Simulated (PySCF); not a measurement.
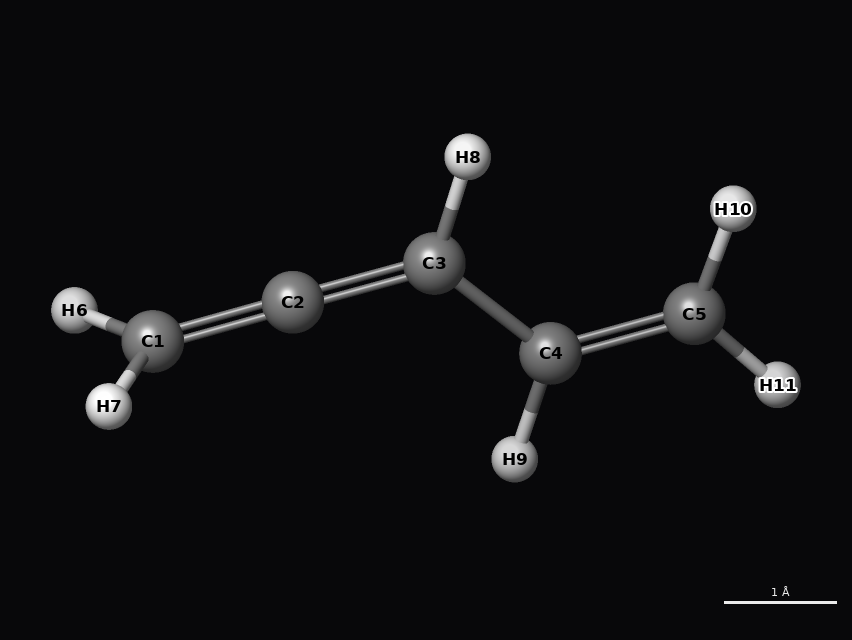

The view is orthographic, and the bar gives the scale. The geometry was computed by an optimisation with PBE0-D3(BJ)/def2-SVP. No frequency run is at hand to confirm it as a minimum.

Write Cartesian coordinates in Å in the frame of the picture: x to the right, y up, z towards the viewer, origin at the mean of the atomic positions.

```xyz
11
C5H6
C   -2.55  -0.21   0.37
C   -1.29   0.14   0.32
C   -0.02   0.49   0.26
C    1.02  -0.32  -0.36
C    2.31   0.04  -0.41
H   -3.25   0.07  -0.42
H   -2.94  -0.79   1.21
H    0.28   1.45   0.71
H    0.70  -1.26  -0.80
H    2.66   0.98   0.02
H    3.06  -0.60  -0.89
```

Time and hardware: the PBE0-D3(BJ)/def2-SVP geometry optimisation behind this (11 atoms in its input) needed 17 s on one thread (processor not recorded).
